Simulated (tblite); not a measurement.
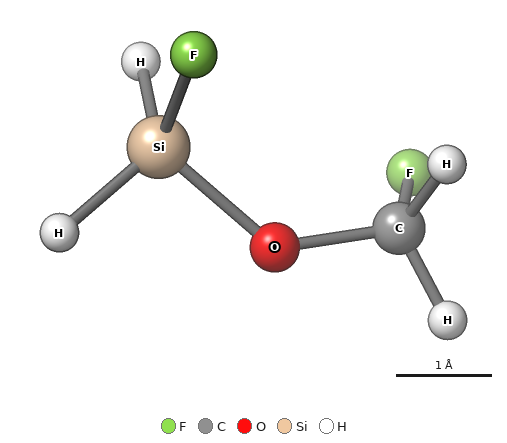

**Figure 1.** The starting structure (ball-and-stick view, seen at a tilt).

**Geometry relaxation, with input and output: CH4F2OSi**

- system: CH4F2OSi, SMILES FCO[SiH2]F
- method: GFN2-xTB, R-SCC (tblite 0.8.0)

The geometry comes from this level: GFN2-xTB.

What the program printed:
```
step      energy/Eh       max grad     grad norm
   0    -19.562650322    1.278e-04    2.317e-04
   1    -19.562650364    5.919e-05    1.388e-04
   2    -19.562650396    5.613e-05    1.085e-04
   3    -19.562650412    5.314e-05    1.177e-04
   4    -19.562650439    4.609e-05    1.172e-04
   5    -19.562650470    4.253e-05    1.078e-04
   6    -19.562650485    4.549e-05    9.871e-05
   7    -19.562650506    4.326e-05    1.028e-04
   8    -19.562650526    4.453e-05    1.109e-04
   9    -19.562650546    5.797e-05    9.952e-05
  10    -19.562650560    4.588e-05    7.511e-05
  11    -19.562650568    2.439e-05    6.521e-05
converged: True - Optimization terminated successfully.
final geometry (angstrom)
F     -1.347897    -0.621467     1.362229
C     -1.161073     0.457110     0.539747
O     -0.423806     0.115062    -0.551299
Si     1.090645    -0.467553    -0.670800
F      2.094585     0.643281    -0.079542
H     -2.157187     0.785268     0.215249
H     -0.668856     1.228086     1.150231
H      1.342967    -1.640953     0.140702
H      1.230631    -0.498833    -2.106517
total energy: -532.32683580 eV
HOMO -12.0716 eV
LUMO -5.3781 eV, gap 6.6935 eV
|mu|: 1.0163 D, components -0.4877 0.2589 -0.8532
Charges: F1=-0.2488 C2=+0.2513 O3=-0.3600 Si4=+0.5992 F5=-0.2690 H6=+0.0612 H7=+0.0476 H8=-0.0376 H9=-0.0439
```

Trajectory as extended XYZ (Å, eV, eV/Å), 11 of the 12 frames kept, from step=0 to step=11:
```
9
Properties=species:S:1:pos:R:3:forces:R:3 step=0 energy=-532.32683
F    -1.3486   -0.6216    1.3622   -0.0003  -0.0004   0.0025
C    -1.1613    0.4570    0.5400    0.0012   0.0013  -0.0033
O    -0.4243    0.1144   -0.5512   -0.0015   0.0036   0.0001
Si    1.0903   -0.4677   -0.6707    0.0066   0.0020  -0.0039
F     2.0947    0.6435   -0.0806   -0.0029  -0.0024   0.0010
H    -2.1573    0.7861    0.2157    0.0016  -0.0019   0.0004
H    -0.6686    1.2277    1.1504   -0.0012  -0.0007  -0.0004
H     1.3431   -1.6408    0.1408   -0.0003  -0.0011   0.0009
H     1.2320   -0.4987   -2.1064   -0.0032  -0.0003   0.0029
9
Properties=species:S:1:pos:R:3:forces:R:3 step=1 energy=-532.32683
F    -1.3486   -0.6216    1.3622   -0.0001   0.0003   0.0017
C    -1.1613    0.4570    0.5399    0.0010   0.0005  -0.0016
O    -0.4243    0.1144   -0.5512    0.0011   0.0023  -0.0011
Si    1.0903   -0.4676   -0.6708    0.0030   0.0009  -0.0021
F     2.0947    0.6435   -0.0806   -0.0016  -0.0011   0.0016
H    -2.1573    0.7860    0.2157    0.0009  -0.0017   0.0002
H    -0.6686    1.2277    1.1504   -0.0010  -0.0004  -0.0003
H     1.3431   -1.6408    0.1408   -0.0003  -0.0005   0.0003
H     1.2320   -0.4987   -2.1063   -0.0029  -0.0003   0.0013
9
Properties=species:S:1:pos:R:3:forces:R:3 step=2 energy=-532.32684
F    -1.3487   -0.6216    1.3623    0.0004   0.0011   0.0005
C    -1.1613    0.4570    0.5399    0.0008  -0.0008   0.0000
O    -0.4243    0.1145   -0.5512    0.0029   0.0011  -0.0016
Si    1.0904   -0.4676   -0.6708   -0.0008  -0.0007   0.0006
F     2.0947    0.6435   -0.0806    0.0000   0.0005   0.0022
H    -2.1572    0.7860    0.2157    0.0001  -0.0013  -0.0003
H    -0.6686    1.2277    1.1503   -0.0006   0.0001   0.0000
H     1.3431   -1.6408    0.1408   -0.0004   0.0003  -0.0003
H     1.2319   -0.4987   -2.1063   -0.0024  -0.0003  -0.0010
9
Properties=species:S:1:pos:R:3:forces:R:3 step=3 energy=-532.32684
F    -1.3486   -0.6215    1.3623    0.0008   0.0012  -0.0002
C    -1.1613    0.4570    0.5399    0.0007  -0.0010   0.0004
O    -0.4243    0.1145   -0.5513    0.0027   0.0007  -0.0011
Si    1.0905   -0.4676   -0.6708   -0.0017  -0.0011   0.0015
F     2.0946    0.6434   -0.0806    0.0006   0.0009   0.0023
H    -2.1572    0.7860    0.2157   -0.0001  -0.0012  -0.0006
H    -0.6686    1.2277    1.1503   -0.0004   0.0004   0.0000
H     1.3431   -1.6408    0.1408   -0.0004   0.0005  -0.0005
H     1.2318   -0.4987   -2.1063   -0.0021  -0.0003  -0.0018
9
Properties=species:S:1:pos:R:3:forces:R:3 step=4 energy=-532.32684
F    -1.3486   -0.6215    1.3623    0.0014   0.0009  -0.0010
C    -1.1612    0.4570    0.5398    0.0003  -0.0008   0.0007
O    -0.4242    0.1146   -0.5513    0.0017   0.0003  -0.0001
Si    1.0905   -0.4676   -0.6709   -0.0021  -0.0011   0.0021
F     2.0946    0.6434   -0.0805    0.0010   0.0010   0.0022
H    -2.1572    0.7859    0.2157   -0.0002  -0.0010  -0.0009
H    -0.6686    1.2277    1.1503   -0.0001   0.0007  -0.0001
H     1.3431   -1.6408    0.1408   -0.0003   0.0004  -0.0006
H     1.2317   -0.4987   -2.1063   -0.0017  -0.0003  -0.0024
9
Properties=species:S:1:pos:R:3:forces:R:3 step=6 energy=-532.32684
F    -1.3485   -0.6214    1.3624    0.0023  -0.0008  -0.0017
C    -1.1611    0.4570    0.5397   -0.0006   0.0009   0.0007
O    -0.4240    0.1148   -0.5514   -0.0012  -0.0004   0.0019
Si    1.0906   -0.4676   -0.6708   -0.0006   0.0004   0.0009
F     2.0946    0.6434   -0.0802    0.0007  -0.0002   0.0012
H    -2.1572    0.7857    0.2156   -0.0002  -0.0006  -0.0015
H    -0.6687    1.2277    1.1503    0.0004   0.0014  -0.0003
H     1.3431   -1.6408    0.1408    0.0000  -0.0005  -0.0001
H     1.2313   -0.4987   -2.1064   -0.0008  -0.0002  -0.0011
9
Properties=species:S:1:pos:R:3:forces:R:3 step=7 energy=-532.32684
F    -1.3484   -0.6214    1.3624    0.0022  -0.0016  -0.0011
C    -1.1611    0.4570    0.5397   -0.0007   0.0016   0.0004
O    -0.4239    0.1149   -0.5514   -0.0017  -0.0004   0.0016
Si    1.0906   -0.4676   -0.6708    0.0008   0.0013  -0.0007
F     2.0946    0.6434   -0.0800    0.0001  -0.0012   0.0004
H    -2.1572    0.7856    0.2155   -0.0003  -0.0003  -0.0013
H    -0.6688    1.2278    1.1503    0.0002   0.0015  -0.0003
H     1.3430   -1.6409    0.1408    0.0001  -0.0008   0.0001
H     1.2312   -0.4988   -2.1065   -0.0006  -0.0001   0.0008
9
Properties=species:S:1:pos:R:3:forces:R:3 step=8 energy=-532.32684
F    -1.3483   -0.6214    1.3623    0.0019  -0.0018  -0.0004
C    -1.1611    0.4570    0.5397   -0.0006   0.0016   0.0001
O    -0.4239    0.1149   -0.5514   -0.0015  -0.0003   0.0008
Si    1.0906   -0.4676   -0.6708    0.0014   0.0015  -0.0017
F     2.0946    0.6434   -0.0799   -0.0003  -0.0018  -0.0001
H    -2.1572    0.7855    0.2155   -0.0005   0.0000  -0.0008
H    -0.6688    1.2278    1.1503   -0.0002   0.0015  -0.0002
H     1.3430   -1.6409    0.1407    0.0001  -0.0007   0.0000
H     1.2310   -0.4988   -2.1065   -0.0004   0.0001   0.0023
9
Properties=species:S:1:pos:R:3:forces:R:3 step=9 energy=-532.32684
F    -1.3481   -0.6214    1.3623    0.0013  -0.0014   0.0003
C    -1.1611    0.4571    0.5397   -0.0002   0.0008  -0.0002
O    -0.4238    0.1150   -0.5513   -0.0007   0.0000  -0.0004
Si    1.0906   -0.4676   -0.6708    0.0012   0.0009  -0.0017
F     2.0946    0.6434   -0.0797   -0.0003  -0.0019  -0.0005
H    -2.1572    0.7854    0.2154   -0.0006   0.0002  -0.0001
H    -0.6688    1.2279    1.1503   -0.0007   0.0013  -0.0001
H     1.3430   -1.6409    0.1407    0.0001  -0.0003  -0.0003
H     1.2308   -0.4988   -2.1066   -0.0001   0.0003   0.0030
9
Properties=species:S:1:pos:R:3:forces:R:3 step=10 energy=-532.32684
F    -1.3480   -0.6214    1.3622    0.0009  -0.0006   0.0006
C    -1.1611    0.4571    0.5397    0.0001  -0.0001  -0.0003
O    -0.4238    0.1150   -0.5513    0.0001   0.0002  -0.0011
Si    1.0906   -0.4676   -0.6708    0.0003   0.0000  -0.0006
F     2.0946    0.6433   -0.0796    0.0001  -0.0014  -0.0005
H    -2.1572    0.7853    0.2153   -0.0006   0.0002   0.0005
H    -0.6688    1.2280    1.1502   -0.0011   0.0010  -0.0001
H     1.3430   -1.6409    0.1407    0.0000   0.0002  -0.0007
H     1.2307   -0.4988   -2.1066    0.0002   0.0004   0.0024
9
Properties=species:S:1:pos:R:3:forces:R:3 step=11 energy=-532.32684
F    -1.3479   -0.6215    1.3622    0.0007   0.0002   0.0004
C    -1.1611    0.4571    0.5397    0.0002  -0.0007  -0.0003
O    -0.4238    0.1151   -0.5513    0.0004   0.0004  -0.0012
Si    1.0906   -0.4676   -0.6708   -0.0007  -0.0007   0.0006
F     2.0946    0.6433   -0.0795    0.0005  -0.0008  -0.0004
H    -2.1572    0.7853    0.2152   -0.0004   0.0001   0.0008
H    -0.6689    1.2281    1.1502   -0.0013   0.0007  -0.0003
H     1.3430   -1.6409    0.1407    0.0000   0.0004  -0.0009
H     1.2306   -0.4988   -2.1065    0.0004   0.0005   0.0011
```

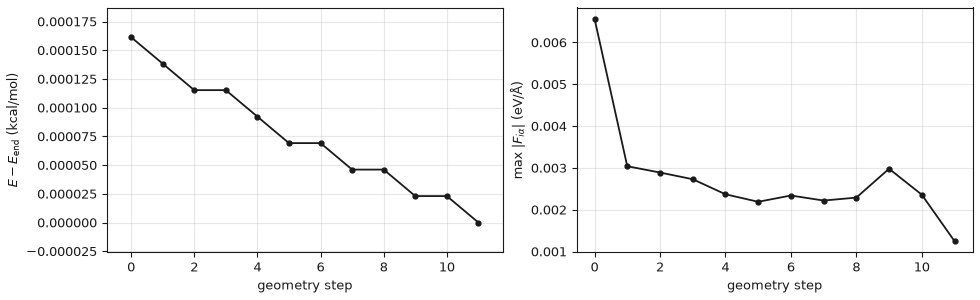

**Figure 2.** Progress of the relaxation, step by step (steps are counted from 0). The atoms keep their places after the best rigid fit (all moves are under 0.005 Å). Over 11 geometry steps the energy falls by next to nothing (0.0 kcal/mol). The largest force component goes from 0.0066 to 0.0013 eV/Å.

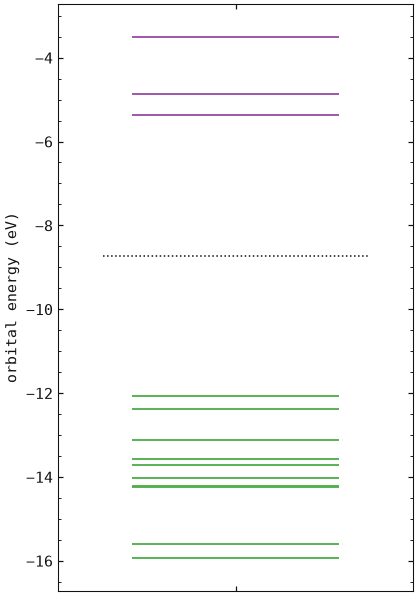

**Figure 3.** Orbital energies near the frontier; the dotted line parts filled from empty levels, and levels within 0.02 eV of each other stand side by side. Highest filled −12.07 eV, lowest empty −5.38 eV, 6.69 eV apart.

This output came from the following input.

Input file (job.py):
```python
# GFN2-xTB geometry optimisation
import json
import numpy as np
from tblite.interface import Calculator
from tblite.interface import symbols_to_numbers
from scipy.optimize import minimize

symbols = list(map(str, np.loadtxt("geom.xyz", skiprows=2, usecols=0, dtype=str, ndmin=1)))
numbers = np.array(symbols_to_numbers(symbols))
positions = np.loadtxt("geom.xyz", skiprows=2, usecols=(1, 2, 3), ndmin=2) / 0.52917721

tb = Calculator("GFN2-xTB", numbers, positions, charge=0, uhf=0)
tb.set("verbosity", 0)
tb.set("accuracy", 0.01)
last, frames, energies, grads = [None], [], [], []

def fun(x):
    tb.update(x.reshape(-1, 3))
    last[0] = tb.singlepoint(last[0])
    return float(last[0].get('energy')), last[0].get('gradient').ravel()

def show(x):
    e, g = fun(x)
    frames.append(x.reshape(-1, 3).tolist())
    energies.append(e)
    grads.append(g.reshape(-1, 3).tolist())
    print(f"{len(energies) - 1:4d} {e:16.9f} {np.abs(g).max():12.3e} {np.linalg.norm(g):12.3e}")

print("step      energy/Eh       max grad     grad norm")
show(positions.ravel())
opt = minimize(fun, positions.ravel(), jac=True, method="BFGS", callback=show, options={"gtol": 3e-05, "maxiter": 500})
print("converged:", opt.success, "-", opt.message)
fun(opt.x)
result = last[0]
final = opt.x.reshape(-1, 3)
print("final geometry (angstrom)")
for s, p in zip(symbols, final * 0.529177210903):
    print(f"{s:<2} {p[0]:12.6f} {p[1]:12.6f} {p[2]:12.6f}")
print(f"total energy: {result.get('energy') * 27.211386:.8f} eV")
eps = np.atleast_2d(result.get("orbital-energies")) * 27.211386
occ = np.atleast_2d(result.get("orbital-occupations"))
filled = occ.sum(axis=0) if eps.shape[0] == 1 else occ[0]
homo = np.nonzero(filled > 0.5)[0].max()
print(f"HOMO {eps[0, homo]:.4f} eV")
if homo + 1 < eps.shape[1]:
    print(f"LUMO {eps[0, homo + 1]:.4f} eV, gap {eps[0, homo + 1] - eps[0, homo]:.4f} eV")
mu = result.get("dipole") * 2.541746
print(f"|mu|: {np.linalg.norm(mu):.4f} D, components " + " ".join(f"{c:.4f}" for c in mu))
q = result.get("charges")
print("Charges:", " ".join(f"{s}{i + 1}={c:+.4f}" for i, (s, c) in enumerate(zip(symbols, q))))
out = {k: np.asarray(result.get(k)).tolist() for k in ("energy", "gradient", "charges", "dipole", "orbital-energies", "orbital-occupations")}
out.update(symbols=symbols, positions=(positions * 0.529177210903).tolist(), final=final.tolist(), frames=frames, step_energies=energies, grads=grads, success=bool(opt.success))
json.dump(out, open("results.json", "w"))
```

File geom.xyz:
```
9
start geometry
F     -1.348650    -0.621550     1.362200
C     -1.161330     0.456990     0.539960
O     -0.424300     0.114390    -0.551210
Si     1.090280    -0.467660    -0.670720
F      2.094730     0.643520    -0.080650
H     -2.157290     0.786050     0.215660
H     -0.668560     1.227730     1.150360
H      1.343140    -1.640810     0.140780
H      1.231990    -0.498660    -2.106380
```

Command:
```bash
python job.py
```

Summary:

| quantity | value |
| --- | --- |
| outcome | converged |
| total energy | −19.562651 hartree |
| basis functions | 29 |
| largest force | 0.001 eV/Å |
| HOMO | −12.07 eV |
| LUMO | −5.38 eV |
| dipole moment | 1.02 D |
| hardware | 1 thread of Intel Xeon @ 2.50GHz (Skylake/Cascade Lake), 189 GiB of memory available, shared host |
| wall time | 1.6 s |
| peak memory | 0.081 GiB |
